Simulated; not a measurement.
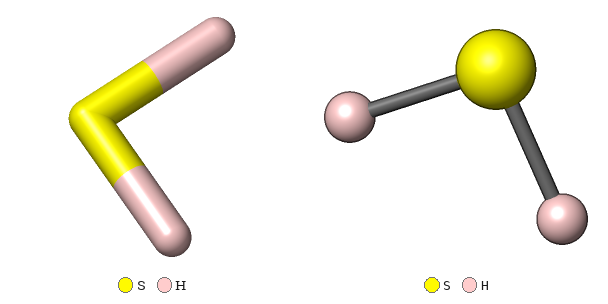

Two views of one molecule.

Question: What is the molecular formula?

Answer: H2S, 3 atoms: 2 hydrogen and 1 sulfur.

Question: How many bonds of each kind are drawn?

Answer: 2 S–H. Sticks follow a distance rule.

Question: What is the point group of this geometry?

Answer: C2v.

More results for the same structure follow; atom numbers are the same in all pictures, views and colours differ. The computed structure is the end point of a PBE0-D4/def2-TZVP optimisation.

### Shape

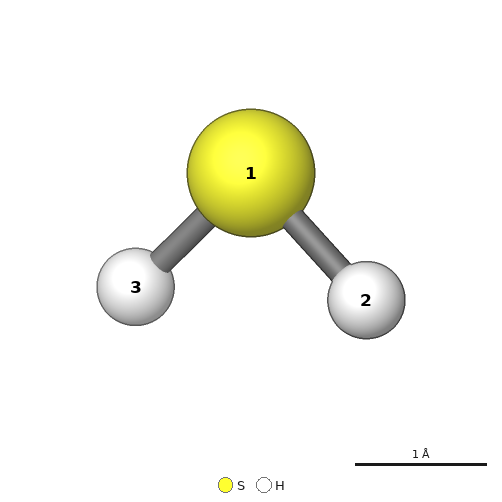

Atoms carry their numbers in the input.

Give the bond lengths.

```tsv
bond	length (Å)
S1–H2	1.341
S1–H3	1.341
```

### Charges

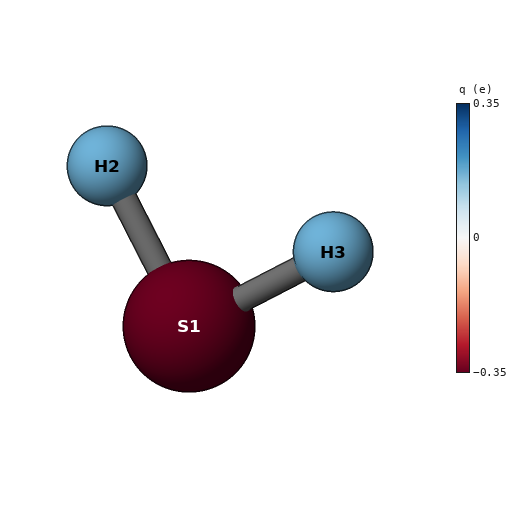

Atoms are coloured by their Mulliken charges. Method: RKS PBE0-D4/def2-TZVP.

Give the Mulliken charges atom by atom.

| atom | value (e) |
| --- | --- |
| S1 | −0.35 |
| H2 | 0.17 |
| H3 | 0.17 |

### Electronic properties

Method: CCSD(T)/CBS estimate, frozen core: CCSD(T) correlation extrapolated from def2-TZVPP and def2-QZVPP.

Question: Estimate the T1 diagnostic.

Answer: 0.009.

### Dipole moment

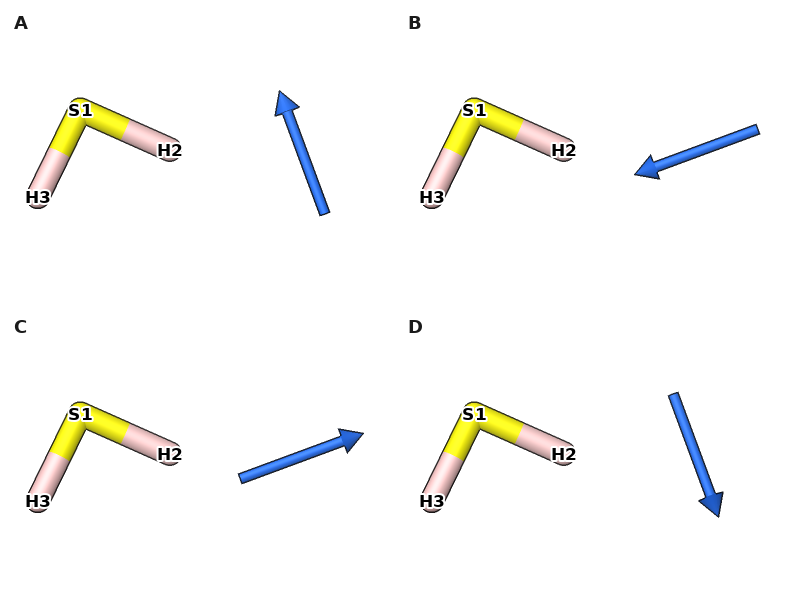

The same molecule four times, each with an arrow. Level of theory: RKS PBE0-D4/def2-TZVP.

Question: Which arrow points along the dipole moment, from the negative to the positive end?

Answer: D. The dipole moment is 1.16 D; it points from the side of S1 to the side of H2, H3 (the outermost atoms at the two ends).

Mulliken values depend strongly on the basis set and can even reverse the polarity of a bond.

Wall time of the runs with 3 atoms in the input, where recorded: PBE0-D4/def2-TZVP relaxation, 1 s; PBE0-D4/def2-TZVP vibrational analysis, 1.3 s. They ran on 2 threads of Arm Neoverse V1. Launch command: `dft run in.yaml --threads 2 --pin off --events-out ev --progress --plain --max-ram 4352MiB`. The times give a sense of scale, and aren't a controlled comparison. The hosts were shared, so the times are rough. The program was a development build.
